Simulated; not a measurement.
# Gd₈YZn₇: geometry relaxation (part 1 of 3)

System: Gd₈YZn₇ (defect cell, 16 atoms in the cell).
Method: DFT, PBEsol, plane waves, PAW, spin-polarised.

Figures and captions count atoms from 1; the log counts them from 0 in places.

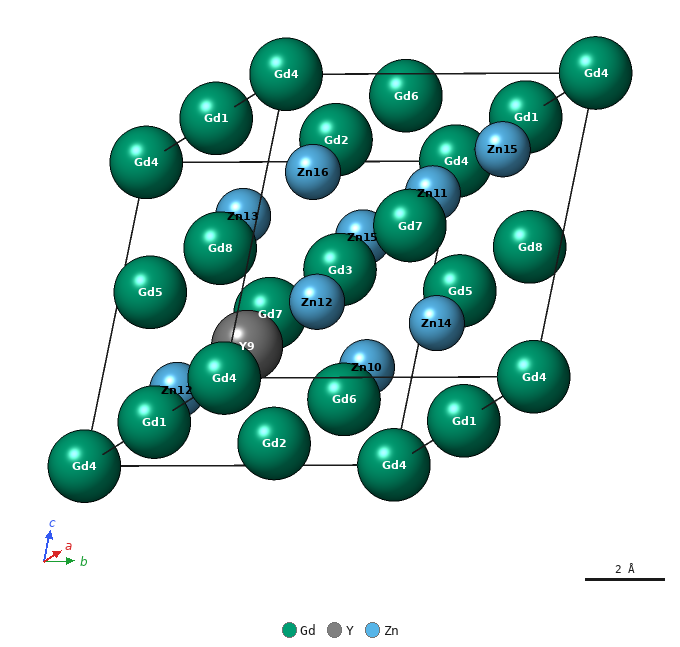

The starting structure (spheres-only view of the cell of the calculation, seen at an oblique angle; atoms are numbered from 1 in the order of the input). An atom can appear more than once, as a periodic image.

**Input file**
```yaml
crystal:
  lattice:
    - [-7.0766325632, 0.0, 0.0]
    - [-3.5383162816, 7.0766325632, 0.0]
    - [-3.5383162816, 0.0, -7.0766325632]
  atoms:
    - { symbol: Gd, position: [0.5, 0.0, 0.0], spin: 7.83 }
    - { symbol: Gd, position: [0.25, 0.5, 0.0], spin: 7.83 }
    - { symbol: Gd, position: [0.5, 0.5, 0.5], spin: 7.83 }
    - { symbol: Gd, position: [1.0, 0.0, 0.0], spin: 7.83 }
    - { symbol: Gd, position: [0.25, 0.0, 0.5], spin: 7.83 }
    - { symbol: Gd, position: [0.75, 0.5, 0.0], spin: 7.83 }
    - { symbol: Gd, position: [0.0, 0.5, 0.5], spin: 7.83 }
    - { symbol: Gd, position: [0.75, 0.0, 0.5], spin: 7.83 }
    - { symbol: "Y", position: [0.5, 0.25, 0.25] }
    - { symbol: Zn, position: [0.25, 0.75, 0.25] }
    - { symbol: Zn, position: [0.5, 0.75, 0.75] }
    - { symbol: Zn, position: [0.0, 0.25, 0.25] }
    - { symbol: Zn, position: [0.25, 0.25, 0.75] }
    - { symbol: Zn, position: [0.75, 0.75, 0.25] }
    - { symbol: Zn, position: [0.0, 0.75, 0.75] }
    - { symbol: Zn, position: [0.75, 0.25, 0.75] }
basis:
  ecutwfc: 420
  xc_grid: 2
kpoints:
  mp_grid: { grid: [4, 4, 4], shift: [0.0, 0.0, 0.0] }
hamiltonian:
  xc: pbesol
scf:
  occupations: { method: gaussian, width: 0.05 }
  lower_state_search: "off"
output:
  forces: true
  eigenvalues: true
magnetization:
  spin_polarized: true
relax:
  adjacent_minimum: "off"
  f_tol: 0.02
  max_steps: 40
  max_displacement: 0.1
```

Machine: 8 threads of Arm Neoverse V2, 24 GiB of memory available, shared host.

Run as:
```bash
dft run input.yaml --threads 8 --pin off --max-ram 14336MiB --backend cpu --events-out ev --progress --plain --runs-dir out
```

**Log**
```
Engine: dft, aarch64-unknown-linux-gnu
Pseudopotentials: kind: paw
Pseudopotential: Gd, paw, valence charge 18, recommended cutoff 420 eV (normal), Gd.paw
Pseudopotential: Y, paw, valence charge 11, recommended cutoff 420 eV (normal), Y.paw
Pseudopotential: Zn, paw, valence charge 12, recommended cutoff 420 eV (normal), Zn.paw
Functional definition: PBEsol
  exchange = pbesol_x
  correlation = pbesol_c
Crystal: 16 atoms, lattice volume = 354.389 Å³
Basis set: ecut = 420 eV, 6919 PW (Γ), exchange–correlation on 96×108×108 points (8 copies of the dense FFT grid, shifted against one another)
Bands: 181, of which v1, the nominal top of the filled ones, is band 120 counted from 1 (119 counted from 0)
Symmetry: 16 space group operations
Space group: I4/mmm (ITA 139), of the structure as read, at distance tolerance 7.1e-5 Å
Magnetic group: BNS 139.531 (UNI 1191), of the structure as read, at distance tolerance 7.1e-5 Å
k-points: 13 of 64
Non-local potential: Gd, projectors of the file, l = 0: 3, l = 1: 2, l = 2: 2, l = 3: 3
Non-local potential: Y, projectors of the file, l = 0: 3, l = 1: 2, l = 2: 2, l = 3: 1
Non-local potential: Zn, projectors of the file, l = 0: 2, l = 1: 2, l = 2: 3, l = 3: 1
PAW form: soft (Blöchl's): semilocal exchange-correlation on the pseudo side does not see the compensation charge
PAW frozen core: Gd, regenerated for the run's functional, and the local potential with it (the file was generated under x = pbe(κ = 0.804, μ = 0.2195149727645171), c = pbe(β = 0.06672455060314922))
PAW frozen core: Y, regenerated for the run's functional, and the local potential with it (the file was generated under x = pbe(κ = 0.804, μ = 0.2195149727645171), c = pbe(β = 0.06672455060314922))
PAW frozen core: Zn, regenerated for the run's functional, and the local potential with it (the file was generated under x = pbe(κ = 0.804, μ = 0.2195149727645171), c = pbe(β = 0.06672455060314922))
PAW one-centre angular grid: Gd, 590 points (default); XC on 64 Gauss nodes
PAW one-centre angular grid: Y, 590 points (default); XC on 64 Gauss nodes
PAW one-centre angular grid: Zn, 590 points (default); XC on 64 Gauss nodes
Initial density: superposition of atomic densities (chi_scale 0.1, normalization cell)
Starting moments: Σ|m| = 62.64 μB on 8 of 16 sites
Initial wavefunctions: pseudopotential atomic-orbital guess
Functional: x = pbesol(κ = 0.804, μ = 0.12345679012345678), c = pbesol(β = 0.046)
SCF iter   1: F=—  HF=-100574.095695 eV  |F-HF|=—  |Δ(HF+E_count)|=         —  Δρ=2.34e-1 (↑1.78e-1 ↓2.34e-1)  dr2=4.20e1  dr2_m=1.34e2  M=64.684 μB ∫|m|=64.715 μB  β_m=1.00  ethr=3.10e-3  ⟨swp⟩=6.0  Hψ=18372  notcnv=0  defer=19
preconditioner: auto → Kerker (q_TF=auto, 2.555 Å⁻¹)  [metal: Δε(μ)=0.018 eV  Ē_g=9.965 eV  σ=0.050 eV  W_gap=0.20  n_scr=98 (ndim 8)  ℏωp=29.3 eV  f_vac=0.000  D(μ)=13.46/eV (n_scr^D=98)]
spin=Collinear: Kerker preconditioning applied to the charge; magnetization (m = ρ↑ − ρ↓) channel mixes plain (no charge-response kernel on spin).
SCF iter   2: F=—  HF=-100547.784973 eV  |F-HF|=—  |Δ(HF+E_count)|=    2.63e1  Δρ=1.84e-2 (↑1.51e-2 ↓1.84e-2)  dr2=7.61e0  dr2_m=4.33e-1  M=60.420 μB ∫|m|=60.481 μB  β_m=0.30  ethr=3.10e-3  ⟨swp⟩=2.8  Hψ=10370  notcnv=0  defer=626
SCF iter   3: F=—  HF=-100569.957465 eV  |F-HF|=—  |Δ(HF+E_count)|=    2.22e1  Δρ=2.39e-2 (↑8.44e-3 ↓2.39e-2)  dr2=3.50e0  dr2_m=4.39e-1  M=61.849 μB ∫|m|=61.899 μB  β_m=0.30  ethr=3.10e-3  ⟨swp⟩=2.5  Hψ=8298  notcnv=0  defer=652
SCF iter   4: F=—  HF=-100579.385706 eV  |F-HF|=—  |Δ(HF+E_count)|=    9.43e0  Δρ=1.31e-2 (↑6.12e-3 ↓1.31e-2)  dr2=8.21e-1  dr2_m=1.85e-1  M=61.430 μB ∫|m|=61.485 μB  β_m=0.30  ethr=1.46e-3  ⟨swp⟩=2.0  Hψ=7347  notcnv=0  defer=661
SCF iter   5: F=—  HF=-100584.022992 eV  |F-HF|=—  |Δ(HF+E_count)|=    4.64e0  Δρ=7.07e-3 (↑7.07e-3 ↓5.62e-3)  dr2=1.59e-1  dr2_m=1.10e-1  M=60.877 μB ∫|m|=60.944 μB  β_m=0.30  ethr=3.44e-4  ⟨swp⟩=3.0  Hψ=11080  notcnv=0  defer=652
SCF iter   6: F=—  HF=-100586.297162 eV  |F-HF|=—  |Δ(HF+E_count)|=    2.27e0  Δρ=5.76e-3 (↑5.76e-3 ↓3.74e-3)  dr2=3.03e-2  dr2_m=6.56e-2  M=60.776 μB ∫|m|=60.847 μB  β_m=0.30  ethr=6.67e-5  ⟨swp⟩=2.5  Hψ=8755  notcnv=0  defer=652
SCF iter   7: F=—  HF=-100587.402173 eV  |F-HF|=—  |Δ(HF+E_count)|=    1.11e0  Δρ=4.37e-3 (↑4.37e-3 ↓2.85e-3)  dr2=1.62e-2  dr2_m=3.81e-2  M=60.691 μB ∫|m|=60.768 μB  β_m=0.30  ethr=1.27e-5  ⟨swp⟩=2.5  Hψ=8256  notcnv=0  defer=652
SCF iter   8: F=—  HF=-100587.950313 eV  |F-HF|=—  |Δ(HF+E_count)|=   5.48e-1  Δρ=3.01e-3 (↑2.21e-3 ↓3.01e-3)  dr2=3.58e-3  dr2_m=2.13e-2  M=60.658 μB ∫|m|=60.741 μB  β_m=0.30  ethr=6.79e-6  ⟨swp⟩=2.5  Hψ=9017  notcnv=0  defer=652
Mixer restart at iter 8: flushing history
spin-set hold released at iteration 8 (site moments contracting): the magnetisation degrees of freedom join the quasi-Newton model from the next iteration; the mixer history was flushed
SCF iter   9: F=—  HF=-100588.228962 eV  |F-HF|=—  |Δ(HF+E_count)|=   2.79e-1  Δρ=2.24e-3 (↑1.71e-3 ↓2.24e-3)  dr2=1.85e-3  dr2_m=1.22e-2  M=60.581 μB ∫|m|=60.671 μB  β_m=0.65  ethr=1.50e-6  ⟨swp⟩=2.0  Hψ=8379  notcnv=0  defer=652
SCF iter  10: F=—  HF=-100588.522983 eV  |F-HF|=—  |Δ(HF+E_count)|=   2.94e-1  Δρ=1.54e-3 (↑7.83e-4 ↓1.54e-3)  dr2=1.74e-2  dr2_m=8.08e-4  M=60.447 μB ∫|m|=60.563 μB  β_m=0.56  ethr=7.75e-7  ⟨swp⟩=2.5  Hψ=8881  notcnv=0  defer=652
SCF iter  11: F=—  HF=-100588.519417 eV  |F-HF|=—  |Δ(HF+E_count)|=   3.57e-3  Δρ=3.28e-4 (↑2.60e-4 ↓3.28e-4)  dr2=4.55e-4  dr2_m=2.20e-4  M=60.350 μB ∫|m|=60.471 μB  β_m=0.71  ethr=7.75e-7  ⟨swp⟩=2.3  Hψ=8558  notcnv=0  defer=649
SCF iter  12: F=—  HF=-100588.519635 eV  |F-HF|=—  |Δ(HF+E_count)|=   2.18e-4  Δρ=1.81e-4 (↑1.81e-4 ↓1.79e-4)  dr2=3.24e-4  dr2_m=6.13e-5  M=60.319 μB ∫|m|=60.446 μB  β_m=0.83  ethr=1.90e-7  ⟨swp⟩=2.0  Hψ=7541  notcnv=0  defer=649
SCF iter  13: F=—  HF=-100588.519825 eV  |F-HF|=—  |Δ(HF+E_count)|=   1.90e-4  Δρ=1.01e-4 (↑7.68e-5 ↓1.01e-4)  dr2=3.18e-5  dr2_m=1.89e-5  M=60.281 μB ∫|m|=60.412 μB  β_m=0.91  ethr=1.36e-7  ⟨swp⟩=2.0  Hψ=6732  notcnv=0  defer=651
SCF iter  14: F=—  HF=-100588.519918 eV  |F-HF|=—  |Δ(HF+E_count)|=   9.26e-5  Δρ=9.79e-5 (↑9.79e-5 ↓9.54e-5)  dr2=7.06e-5  dr2_m=3.82e-6  M=60.263 μB ∫|m|=60.396 μB  β_m=0.91  ethr=4.18e-9  ⟨swp⟩=14.4  Hψ=26470  notcnv=0
iter 15 did not close the SCF: its close was put off until two iterations running show no level that it waits for move by more than its bar (scf_convergence_deferred on its scf_iter line)
SCF iter  15: F=-100588.519887 eV  HF=-100588.519888 eV  |F-HF|=1.63e-6  |Δ(HF+E_count)|=   2.93e-5  Δρ=1.38e-5 (↑1.38e-5 ↓1.37e-5)  dr2=1.52e-6  dr2_m=3.82e-7  M=60.257 μB ∫|m|=60.391 μB  β_m=0.96  ethr=4.18e-9  ⟨swp⟩=5.3  Hψ=20248  notcnv=0
SCF iter  16: F=-100588.519889 eV  HF=-100588.519889 eV  |F-HF|=2.11e-7  |Δ(HF+E_count)|=   6.97e-7  Δρ=7.06e-6 (↑3.98e-6 ↓7.06e-6)  dr2=3.24e-7  dr2_m=3.61e-8  M=60.255 μB ∫|m|=60.389 μB  ethr=6.34e-10  ⟨swp⟩=3.2  Hψ=16213  notcnv=0
SCF 1 converged in 16 iterations: F = -100588.519889 eV  dr2 = 3.24e-7
  greatest PAW one-centre occupation: 0.999 electrons in one spin orbital (limit 2), on the Gd atom at site 6 (counted from 0), in its partial waves of l = 0
relax step   1: F+E_penalty+E_count = -100588.51988883 eV  Δ(F+E_penalty+E_count) = +0.000e0 eV  max|allowed force component| = 5.116e-1 eV/Å  Δτ_max = 0.0000 Å  (16 SCF iters, dr2 threshold 1.00e-5 eV, accepted)
Initial density: handed on by an earlier stage of this run
Starting moments: Σ|m| = 62.64 μB on 8 of 16 sites; this step starts from the density that it was given
Initial wavefunctions: those handed on with the density
iter 1 solved again at ethr=1.01e-3 eV; its pass at ethr=3.10e-3 eV (dr2=2.40e0 eV) is discarded
SCF iter   1: F=—  HF=-100585.322533 eV  |F-HF|=—  |Δ(HF+E_count)|=         —  Δρ=6.34e-2 (↑5.39e-2 ↓6.34e-2)  dr2=2.43e0  dr2_m=1.11e1  M=59.868 μB ∫|m|=60.027 μB  β_m=0.30  ethr=1.01e-3  ⟨swp⟩=1.0  Hψ=18230  notcnv=0  defer=599
preconditioner: auto → Kerker (q_TF=auto, 2.555 Å⁻¹)  [metal: Δε(μ)=0.005 eV  Ē_g=10.867 eV  σ=0.050 eV  W_gap=0.05  n_scr=98 (ndim 8)  ℏωp=29.3 eV  f_vac=0.000  D(μ)=18.25/eV (n_scr^D=166)]
spin=Collinear: Kerker preconditioning applied to the charge; magnetization (m = ρ↑ − ρ↓) channel mixes plain (no charge-response kernel on spin).
SCF iter   2: F=—  HF=-100586.991366 eV  |F-HF|=—  |Δ(HF+E_count)|=    1.67e0  Δρ=4.58e-2 (↑3.92e-2 ↓4.58e-2)  dr2=1.24e0  dr2_m=5.83e0  M=59.937 μB ∫|m|=60.087 μB  β_m=0.65  ethr=1.01e-3  ⟨swp⟩=2.0  Hψ=6934  notcnv=0  defer=599
SCF iter   3: F=—  HF=-100588.912371 eV  |F-HF|=—  |Δ(HF+E_count)|=    1.92e0  Δρ=1.77e-3 (↑1.77e-3 ↓1.56e-3)  dr2=3.47e-2  dr2_m=3.28e-3  M=59.907 μB ∫|m|=60.048 μB  β_m=0.75  ethr=5.19e-4  ⟨swp⟩=3.0  Hψ=8856  notcnv=0  defer=615
SCF iter   4: F=—  HF=-100588.916304 eV  |F-HF|=—  |Δ(HF+E_count)|=   3.93e-3  Δρ=2.07e-3 (↑1.18e-3 ↓2.07e-3)  dr2=3.20e-2  dr2_m=1.65e-3  M=60.093 μB ∫|m|=60.230 μB  β_m=0.75  ethr=1.45e-5  ⟨swp⟩=2.6  Hψ=10022  notcnv=0  defer=648
SCF iter   5: F=—  HF=-100588.904964 eV  |F-HF|=—  |Δ(HF+E_count)|=   1.13e-2  Δρ=4.53e-4 (↑2.87e-4 ↓4.53e-4)  dr2=3.65e-3  dr2_m=9.10e-5  M=59.961 μB ∫|m|=60.104 μB  β_m=0.69  ethr=1.34e-5  ⟨swp⟩=2.5  Hψ=8102  notcnv=0  defer=648
SCF iter   6: F=—  HF=-100588.904774 eV  |F-HF|=—  |Δ(HF+E_count)|=   1.90e-4  Δρ=1.60e-4 (↑1.56e-4 ↓1.60e-4)  dr2=4.24e-4  dr2_m=3.18e-5  M=59.991 μB ∫|m|=60.133 μB  β_m=0.72  ethr=1.53e-6  ⟨swp⟩=2.3  Hψ=6846  notcnv=0  defer=648
SCF iter   7: F=—  HF=-100588.904861 eV  |F-HF|=—  |Δ(HF+E_count)|=   8.69e-5  Δρ=1.46e-4 (↑1.46e-4 ↓1.46e-4)  dr2=1.93e-4  dr2_m=1.08e-5  M=59.999 μB ∫|m|=60.141 μB  β_m=0.59  ethr=1.78e-7  ⟨swp⟩=2.0  Hψ=6296  notcnv=0  defer=648
SCF iter   8: F=-100588.904806 eV  HF=-100588.904805 eV  |F-HF|=7.58e-7  |Δ(HF+E_count)|=   5.63e-5  Δρ=4.88e-5 (↑4.88e-5 ↓4.03e-5)  dr2=1.50e-5  dr2_m=4.14e-6  M=60.004 μB ∫|m|=60.147 μB  ethr=6.85e-9  ⟨swp⟩=12.1  Hψ=25856  notcnv=0
SCF 2 converged in 8 iterations: F = -100588.904806 eV  dr2 = 1.50e-5
relax step   2: F+E_penalty+E_count = -100588.90480572 eV  Δ(F+E_penalty+E_count) = -3.849e-1 eV  max|allowed force component| = 2.864e-1 eV/Å  Δτ_max = 0.0975 Å  (8 SCF iters, dr2 threshold 1.64e-5 eV, accepted)
SCF iter   1: F=—  HF=-100588.685658 eV  |F-HF|=—  |Δ(HF+E_count)|=         —  Δρ=1.79e-2 (↑1.48e-2 ↓1.79e-2)  dr2=7.12e-2  dr2_m=8.63e-1  M=59.899 μB ∫|m|=60.045 μB  β_m=0.30  ethr=2.59e-3  ⟨swp⟩=4.1  Hψ=9895  notcnv=0  defer=559
preconditioner: auto → Kerker (q_TF=auto, 2.555 Å⁻¹)  [metal: Δε(μ)=0.009 eV  Ē_g=10.852 eV  σ=0.050 eV  W_gap=0.10  n_scr=98 (ndim 8)  ℏωp=29.3 eV  f_vac=0.000  D(μ)=17.00/eV (n_scr^D=150)]
spin=Collinear: Kerker preconditioning applied to the charge; magnetization (m = ρ↑ − ρ↓) channel mixes plain (no charge-response kernel on spin).
SCF iter   2: F=—  HF=-100588.814987 eV  |F-HF|=—  |Δ(HF+E_count)|=   1.29e-1  Δρ=1.29e-2 (↑1.09e-2 ↓1.29e-2)  dr2=3.48e-2  dr2_m=4.57e-1  M=59.898 μB ∫|m|=60.044 μB  β_m=0.65  ethr=2.98e-5  ⟨swp⟩=2.1  Hψ=8343  notcnv=0  defer=638
SCF iter   3: F=—  HF=-100588.969121 eV  |F-HF|=—  |Δ(HF+E_count)|=   1.54e-1  Δρ=9.83e-4 (↑5.23e-4 ↓9.83e-4)  dr2=6.14e-3  dr2_m=4.96e-4  M=59.811 μB ∫|m|=59.958 μB  β_m=0.61  ethr=1.46e-5  ⟨swp⟩=2.0  Hψ=8120  notcnv=0  defer=638
SCF iter   4: F=—  HF=-100588.967519 eV  |F-HF|=—  |Δ(HF+E_count)|=   1.60e-3  Δρ=3.91e-4 (↑3.28e-4 ↓3.91e-4)  dr2=1.79e-3  dr2_m=9.35e-5  M=59.882 μB ∫|m|=60.026 μB  β_m=0.59  ethr=2.57e-6  ⟨swp⟩=2.0  Hψ=7713  notcnv=0  defer=638
SCF iter   5: F=—  HF=-100588.967257 eV  |F-HF|=—  |Δ(HF+E_count)|=   2.62e-4  Δρ=1.12e-4 (↑1.12e-4 ↓9.91e-5)  dr2=9.42e-5  dr2_m=1.25e-5  M=59.861 μB ∫|m|=60.006 μB  β_m=0.73  ethr=7.49e-7  ⟨swp⟩=2.0  Hψ=5222  notcnv=0  defer=638
SCF iter   6: F=—  HF=-100588.967243 eV  |F-HF|=—  |Δ(HF+E_count)|=   1.48e-5  Δρ=4.31e-5 (↑4.31e-5 ↓4.07e-5)  dr2=1.71e-5  dr2_m=1.26e-6  M=59.855 μB ∫|m|=60.000 μB  β_m=0.70  ethr=3.94e-8  ⟨swp⟩=2.0  Hψ=6924  notcnv=0  defer=638
iter 7 did not close the SCF: its close was put off until two iterations running show no level that it waits for move by more than its bar (scf_convergence_deferred on its scf_iter line)
SCF iter   7: F=-100588.967234 eV  HF=-100588.967240 eV  |F-HF|=6.01e-6  |Δ(HF+E_count)|=   2.33e-6  Δρ=2.28e-5 (↑2.26e-5 ↓2.28e-5)  dr2=4.52e-6  dr2_m=1.87e-7  M=59.853 μB ∫|m|=59.999 μB  β_m=0.62  ethr=2.14e-9  ⟨swp⟩=12.4  Hψ=23933  notcnv=0
iter 8 did not close the SCF: its close was put off until two iterations running show no level that it waits for move by more than its bar (scf_convergence_deferred on its scf_iter line)
SCF iter   8: F=-100588.967239 eV  HF=-100588.967239 eV  |F-HF|=3.69e-7  |Δ(HF+E_count)|=   1.38e-6  Δρ=8.33e-6 (↑8.33e-6 ↓7.42e-6)  dr2=8.94e-7  dr2_m=4.78e-8  M=59.853 μB ∫|m|=59.999 μB  β_m=0.81  ethr=1.89e-9  ⟨swp⟩=3.8  Hψ=15236  notcnv=0
SCF iter   9: F=-100588.967239 eV  HF=-100588.967239 eV  |F-HF|=6.38e-8  |Δ(HF+E_count)|=   1.84e-8  Δρ=2.60e-6 (↑2.42e-6 ↓2.60e-6)  dr2=9.31e-8  dr2_m=2.72e-9  M=59.853 μB ∫|m|=59.998 μB  ethr=3.74e-10  ⟨swp⟩=2.5  Hψ=13135  notcnv=0
SCF 3 converged in 9 iterations: F = -100588.967239 eV  dr2 = 9.31e-8
  greatest PAW one-centre occupation: 0.999 electrons in one spin orbital (limit 2), on the Gd atom at site 7 (counted from 0), in its partial waves of l = 0
relax step   3: F+E_penalty+E_count = -100588.96723892 eV  Δ(F+E_penalty+E_count) = -6.243e-2 eV  max|allowed force component| = 1.919e-1 eV/Å  Δτ_max = 0.0599 Å  (9 SCF iters, dr2 threshold 5.13e-6 eV, accepted)
```

Timing: the run behind this (16 atoms in its input) took 98 s (wall time) on 8 threads of Arm Neoverse V2. The machine was shared with other jobs. The program was a development build.
